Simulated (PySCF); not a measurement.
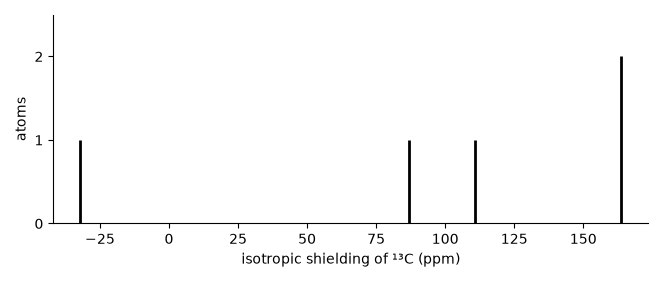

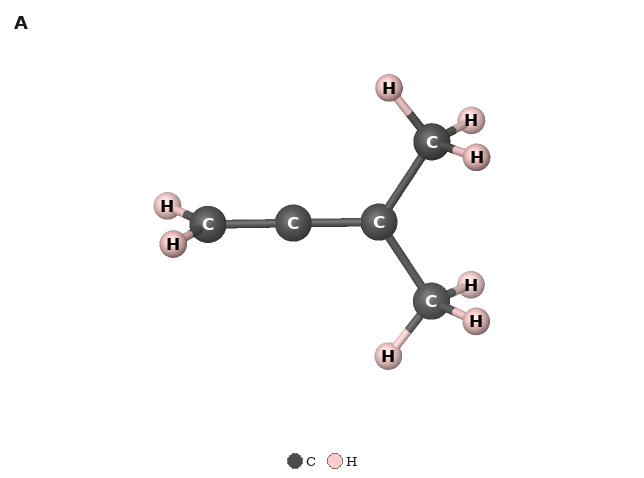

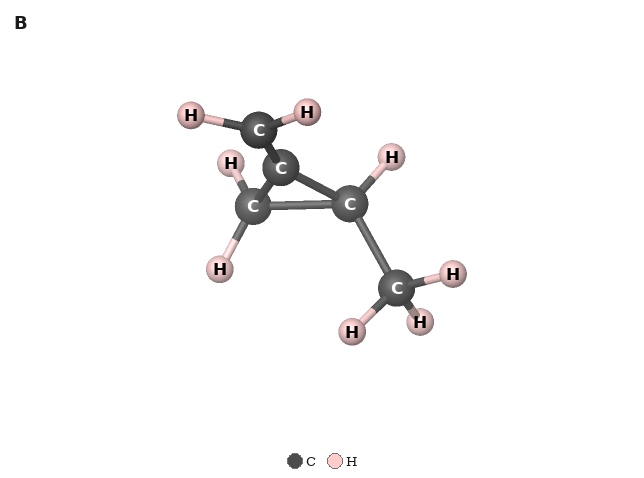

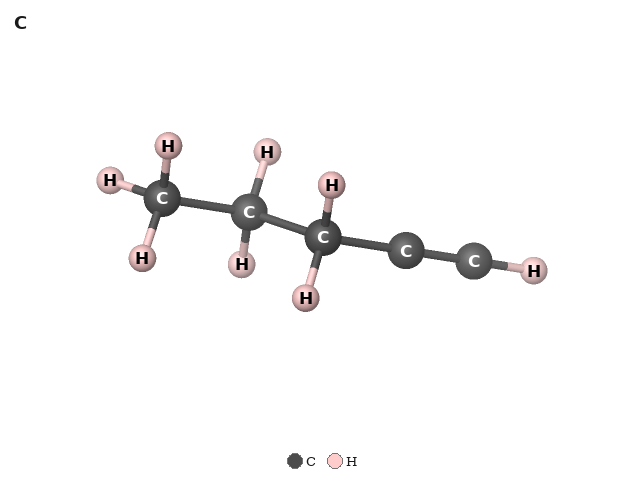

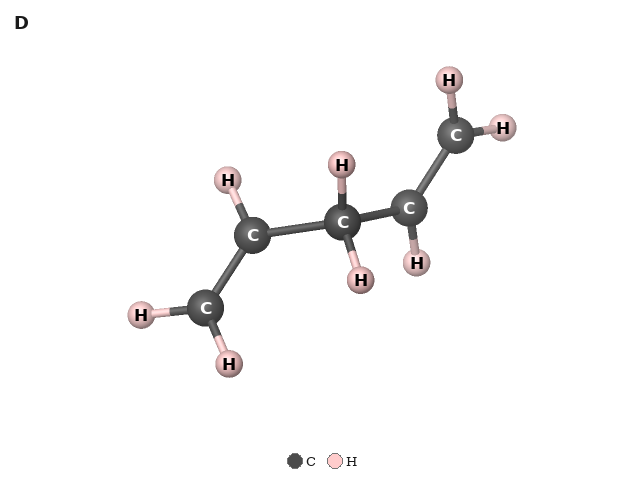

The sticks are computed shieldings of one of the molecules, for one fixed geometry (GFN2-xTB) with near-equal lines merged to their mean. Low shielding means a high chemical shift. Method: GIAO PBE0/pcSseg-1 NMR shielding, non-relativistic, gas phase (PySCF 2.14.0).

Match the spectrum to a structure.

Answer. A, `C=C=C(C)C`. Its 5 C atoms give lines at −32.1, 86.8, 110.9, 163.7 (2 atoms) ppm.

Run times: 4 timed runs behind this (PBE0/pcSseg-1 NMR shielding; inputs of 13 atoms) took 8.6 to 12 s of wall time each, on one thread (processor not recorded).
